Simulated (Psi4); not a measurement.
SiH₂ClF: interaction calculation (part 1 of 2)

System: SiH₂ClF, SMILES FCl.[SiH2].
Method: SAPT0-D3BJ/jun-cc-pVDZ, RHF (Psi4 1.11).

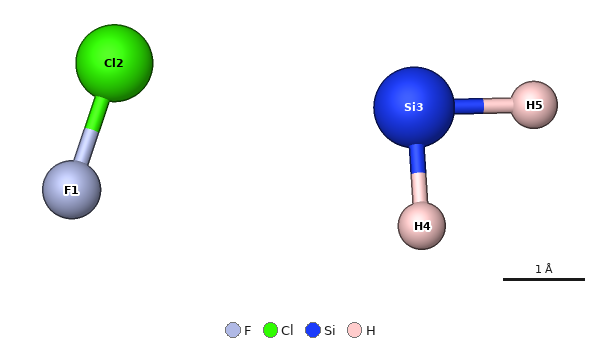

The input geometry (ball-and-stick view, seen at a tilt; atoms are numbered from 1 in the order of the input). Bond lengths as drawn: Cl–F 1.68 Å and H–Si 1.53 Å.

**Input file (calc.inp)**
```
memory 1.6 GB

molecule {
  0 1
  F      0.000000     0.000000    -0.841120
  Cl     0.000000     0.000000     0.841120
  --
  0 1
  Si    -1.923920    -3.169350     1.486600
  H     -2.332340    -3.584520     0.076750
  H     -2.354960    -4.522400     2.043730
  units angstrom
  symmetry c1
  no_reorient
  no_com
}

set {
  basis jun-cc-pVDZ
  scf_type df
  freeze_core true
}

energy_value, wavefunction = energy('sapt0-d3bj', return_wfn=True)
print_variables()
```

Machine: 1 thread of AMD EPYC (Zen 3), 24 GiB of memory available, shared host.

Run as:
```bash
psi4 -i calc.inp -o calc.out -n 1
```

**Log**
```
Psi4 1.11 release

   => Loading Basis Set <=

    Name: JUN-CC-PVDZ
    Role: ORBITAL
    Keyword: BASIS

   => Loading Basis Set <=

    Name: JUN-CC-PVDZ
    Role: ORBITAL
    Keyword: BASIS

  //>>>>>>>>>>>>>>>>>>>>>>>>>>>>>>>>>>>//
  //              Dimer HF             //
  //<<<<<<<<<<<<<<<<<<<<<<<<<<<<<<<<<<<//

   => Loading Basis Set <=

    Name: JUN-CC-PVDZ
    Role: ORBITAL
    Keyword: BASIS

         ---------------------------------------------------------
                                   SCF
                              RHF Reference
                        1 Threads,   1525 MiB Core
         ---------------------------------------------------------

  ==> Geometry <==

    Molecular point group: c1
    Full point group: C1

    Geometry (in Angstrom), charge = 0, multiplicity = 1:

       Center              X                  Y                   Z               Mass
    ------------   -----------------  -----------------  -----------------  -----------------
         F            0.000000000000     0.000000000000    -0.841120000000    18.998403162730
         CL           0.000000000000     0.000000000000     0.841120000000    34.968852682000
         SI          -1.923920000000    -3.169350000000     1.486600000000    27.976926534650
         H           -2.332340000000    -3.584520000000     0.076750000000     1.007825032230
         H           -2.354960000000    -4.522400000000     2.043730000000     1.007825032230

  Running in c1 symmetry.

  Rotational constants: A =      0.47839  B =      0.03383  C =      0.03161 [cm^-1]
  Rotational constants: A =  14341.85198  B =   1014.15878  C =    947.62737 [MHz]
  Nuclear repulsion =  112.471444530675043

  Charge       = 0
  Multiplicity = 1
  Electrons    = 42
  Nalpha       = 21
  Nbeta        = 21

  ==> Algorithm <==

  SCF Algorithm Type is DF.
  DIIS enabled.
  MOM disabled.
  Fractional occupation disabled.
  Guess Type is SAD.
  Energy threshold   = 1.00e-08
  Density threshold  = 1.00e-08
  Integral threshold = 1.00e-12

  ==> Primary Basis <==

  Basis Set: JUN-CC-PVDZ
    Blend: JUN-CC-PVDZ
    Number of shells: 34
    Number of basis functions: 72
    Number of Cartesian functions: 75
    Spherical Harmonics?: true
    Max angular momentum: 2

   => Loading Basis Set <=

    Name: (JUN-CC-PVDZ AUX)
    Role: JKFIT
    Keyword: DF_BASIS_SCF

  ==> Integral Setup <==

  DFHelper Memory: AOs need 0.015 GiB; user supplied 1.118 GiB.
  SCF_SUBTYPE=INCORE selected. In-core MEM_DF algorithm will be used.
  Using in-core AOs.

  ==> MemDFJK: Density-Fitted J/K Matrices <==

    J tasked:                   Yes
    K tasked:                   Yes
    wK tasked:                   No
    Memory [MiB]:              1144
    Algorithm:                 Core
    Schwarz Cutoff:           1E-12
    Mask sparsity (%):       3.7423
    Fitting Condition:        1E-10

   => Auxiliary Basis Set <=

  Basis Set: (JUN-CC-PVDZ AUX)
    Blend: JUN-CC-PVDZ-JKFIT
    Number of shells: 123
    Number of basis functions: 367
    Number of Cartesian functions: 421
    Spherical Harmonics?: true
    Max angular momentum: 3

  Minimum eigenvalue in the overlap matrix is 1.2069493305E-02.
  Reciprocal condition number of the overlap matrix is 2.8551369826E-03.
    Using symmetric orthogonalization.

  ==> Pre-Iterations <==

  SCF Guess: Superposition of Atomic Densities via on-the-fly atomic UHF (no occupation information).

   -------------------------
    Irrep   Nso     Nmo
   -------------------------
     A         72      72
   -------------------------
    Total      72      72
   -------------------------

  ==> Iterations <==

                           Total Energy        Delta E     RMS |[F,P]|

   @DF-RHF iter SAD:  -847.89996534158536   -8.47900e+02   0.00000e+00
   @DF-RHF iter   1:  -848.83544312561378   -9.35478e-01   3.32833e-03 ADIIS/DIIS
   @DF-RHF iter   2:  -848.86126206299468   -2.58189e-02   1.52989e-03 ADIIS/DIIS
   @DF-RHF iter   3:  -848.86540834077584   -4.14628e-03   4.63302e-04 ADIIS/DIIS
   @DF-RHF iter   4:  -848.86599311849693   -5.84778e-04   1.26515e-04 ADIIS/DIIS
   @DF-RHF iter   5:  -848.86606231795361   -6.91995e-05   1.76340e-05 DIIS
   @DF-RHF iter   6:  -848.86606520147882   -2.88353e-06   5.03100e-06 DIIS
   @DF-RHF iter   7:  -848.86606555445360   -3.52975e-07   1.97922e-06 DIIS
   @DF-RHF iter   8:  -848.86606564100543   -8.65518e-08   8.11982e-07 DIIS
   @DF-RHF iter   9:  -848.86606565995726   -1.89518e-08   2.88179e-07 DIIS
   @DF-RHF iter  10:  -848.86606566205319   -2.09593e-09   1.08318e-07 DIIS
   @DF-RHF iter  11:  -848.86606566220757   -1.54387e-10   2.11668e-08 DIIS
   @DF-RHF iter  12:  -848.86606566221315   -5.57066e-12   7.38305e-09 DIIS
  Energy and wave function converged.

  ==> Post-Iterations <==

    Orbital Energies [Eh]
    ---------------------

    Doubly Occupied:

       1A   -104.940358     2A    -68.807247     3A    -26.366793
       4A    -10.659211     5A     -8.127680     6A     -8.121530
       7A     -8.121510     8A     -6.151645     9A     -4.255199
      10A     -4.252997    11A     -4.251921    12A     -1.628071
      13A     -1.110773    14A     -0.714411    15A     -0.714160
      16A     -0.682157    17A     -0.675544    18A     -0.502242
      19A     -0.500442    20A     -0.454258    21A     -0.338832

    Virtual:

      22A     -0.004265    23A      0.022038    24A      0.069163
      25A      0.073944    26A      0.078684    27A      0.092473
      28A      0.135387    29A      0.139840    30A      0.155315
      31A      0.170969    32A      0.213132    33A      0.241918
      34A      0.280563    35A      0.288946    36A      0.302704
      37A      0.480697    38A      0.508987    39A      0.514481
      40A      0.530854    41A      0.536959    42A      0.545079
      43A      0.555115    44A      0.571381    45A      0.633147
      46A      0.662940    47A      0.848467    48A      0.867747
      49A      0.878481    50A      0.924464    51A      0.930021
      52A      0.932193    53A      0.933199    54A      0.963195
      55A      1.103086    56A      1.116559    57A      1.358224
      58A      1.594563    59A      1.635818    60A      1.700931
      61A      1.714434    62A      1.720732    63A      1.819000
      64A      1.831990    65A      2.175927    66A      2.216118
      67A      2.628189    68A      3.940851    69A      3.941002
      70A      3.954276    71A      3.954805    72A      4.191398

    Final Occupation by Irrep:
              A
    DOCC [    21 ]
    NA   [    21 ]
    NB   [    21 ]

  @DF-RHF Final Energy:  -848.86606566221315

   => Energetics <=

    Nuclear Repulsion Energy =            112.4714445306750434
    One-Electron Energy =               -1399.9210597435817363
    Two-Electron Energy =                 438.5835495506936468
    Total Energy =                       -848.8660656622131455

Computation Completed

Properties will be evaluated at   0.000000,   0.000000,   0.000000 [a0]

Properties computed using the SCF density matrix

 Multipole Moments:

 ------------------------------------------------------------------------------------
     Multipole            Electronic (a.u.)      Nuclear  (a.u.)        Total (a.u.)
 ------------------------------------------------------------------------------------

 L = 1.  Multiply by 2.5417464519 to convert [e a0] to [Debye]
 Dipole X            :         59.7213879          -59.7572597           -0.0358718
 Dipole Y            :         99.0917749          -99.1687075           -0.0769326
 Dipole Z            :        -55.5018962           56.0527540            0.5508578
 Magnitude           :                                                    0.5573596

 ------------------------------------------------------------------------------------

	total time  =          1 seconds =       0.02 minutes

  //>>>>>>>>>>>>>>>>>>>>>>>>>>>>>>>>>>>//
  //            Monomer A HF           //
  //<<<<<<<<<<<<<<<<<<<<<<<<<<<<<<<<<<<//

  ==> Geometry <==

    Molecular point group: c1
    Full point group: C1

    Geometry (in Angstrom), charge = 0, multiplicity = 1:

       Center              X                  Y                   Z               Mass
    ------------   -----------------  -----------------  -----------------  -----------------
         F            0.000000000000     0.000000000000    -0.841120000000    18.998403162730
         CL           0.000000000000     0.000000000000     0.841120000000    34.968852682000
      Gh(SI)         -1.923920000000    -3.169350000000     1.486600000000    27.976926534650
      Gh(H)          -2.332340000000    -3.584520000000     0.076750000000     1.007825032230
      Gh(H)          -2.354960000000    -4.522400000000     2.043730000000     1.007825032230

  Running in c1 symmetry.

  Rotational constants: A =      0.47839  B =      0.03383  C =      0.03161 [cm^-1]
  Rotational constants: A =  14341.85198  B =   1014.15878  C =    947.62737 [MHz]
  Nuclear repulsion =   48.128752872663831

  Charge       = 0
  Multiplicity = 1
  Electrons    = 26
  Nalpha       = 13
  Nbeta        = 13

  ==> Iterations <==

                           Total Energy        Delta E     RMS |[F,P]|

   @DF-RHF iter SAD:  -558.44171359410029   -5.58442e+02   0.00000e+00
   @DF-RHF iter   1:  -558.82727004665117   -3.85556e-01   3.16245e-03 ADIIS/DIIS
   @DF-RHF iter   2:  -558.84576678372616   -1.84967e-02   1.50930e-03 ADIIS/DIIS
   @DF-RHF iter   3:  -558.84937561872380   -3.60883e-03   4.09059e-04 ADIIS/DIIS
   @DF-RHF iter   4:  -558.84973233456810   -3.56716e-04   1.09105e-04 ADIIS/DIIS
   @DF-RHF iter   5:  -558.84976695587250   -3.46213e-05   1.56350e-05 DIIS
   @DF-RHF iter   6:  -558.84976817548159   -1.21961e-06   4.78802e-06 DIIS
   @DF-RHF iter   7:  -558.84976833513565   -1.59654e-07   1.29864e-06 DIIS
   @DF-RHF iter   8:  -558.84976834728013   -1.21445e-08   2.10809e-07 DIIS
   @DF-RHF iter   9:  -558.84976834758322   -3.03089e-10   3.86561e-08 DIIS
   @DF-RHF iter  10:  -558.84976834758731   -4.09273e-12   3.47353e-09 DIIS
  Energy and wave function converged.

  ==> Post-Iterations <==

    Final Occupation by Irrep:
              A
    DOCC [    13 ]
    NA   [    13 ]
    NB   [    13 ]

  @DF-RHF Final Energy:  -558.84976834758731

   => Energetics <=

    Nuclear Repulsion Energy =             48.1287528726638314
    One-Electron Energy =                -869.4619550140155297
    Two-Electron Energy =                 262.4834337937643340
    Total Energy =                       -558.8497683475873146

Computation Completed

Properties will be evaluated at   0.000000,   0.000000,   0.000000 [a0]

Properties computed using the SCF density matrix

 Multipole Moments:

 ------------------------------------------------------------------------------------
     Multipole            Electronic (a.u.)      Nuclear  (a.u.)        Total (a.u.)
 ------------------------------------------------------------------------------------

 L = 1.  Multiply by 2.5417464519 to convert [e a0] to [Debye]
 Dipole X            :          0.0001706            0.0000000            0.0001706
 Dipole Y            :          0.0003816            0.0000000            0.0003816
 Dipole Z            :        -12.0984491           12.7158915            0.6174424
 Magnitude           :                                                    0.6174425

 ------------------------------------------------------------------------------------

	total time  =          1 seconds =       0.02 minutes

  //>>>>>>>>>>>>>>>>>>>>>>>>>>>>>>>>>>>//
  //            Monomer B HF           //
  //<<<<<<<<<<<<<<<<<<<<<<<<<<<<<<<<<<<//

  ==> Geometry <==

    Molecular point group: c1
    Full point group: C1

    Geometry (in Angstrom), charge = 0, multiplicity = 1:

       Center              X                  Y                   Z               Mass
    ------------   -----------------  -----------------  -----------------  -----------------
      Gh(F)           0.000000000000     0.000000000000    -0.841120000000    18.998403162730
      Gh(CL)          0.000000000000     0.000000000000     0.841120000000    34.968852682000
         SI          -1.923920000000    -3.169350000000     1.486600000000    27.976926534650
         H           -2.332340000000    -3.584520000000     0.076750000000     1.007825032230
         H           -2.354960000000    -4.522400000000     2.043730000000     1.007825032230

  Running in c1 symmetry.

  Rotational constants: A =      0.47839  B =      0.03383  C =      0.03161 [cm^-1]
  Rotational constants: A =  14341.85198  B =   1014.15878  C =    947.62737 [MHz]
  Nuclear repulsion =    9.956220485534047

  Charge       = 0
  Multiplicity = 1
  Electrons    = 16
  Nalpha       = 8
  Nbeta        = 8

  ==> Iterations <==

                           Total Energy        Delta E     RMS |[F,P]|
```

Timing: the Psi4 run behind this (5 atoms in its input) took 6.9 s of wall time on one thread of AMD EPYC 7B13 (Zen 3). The machine was shared with other jobs, which can slow a run.
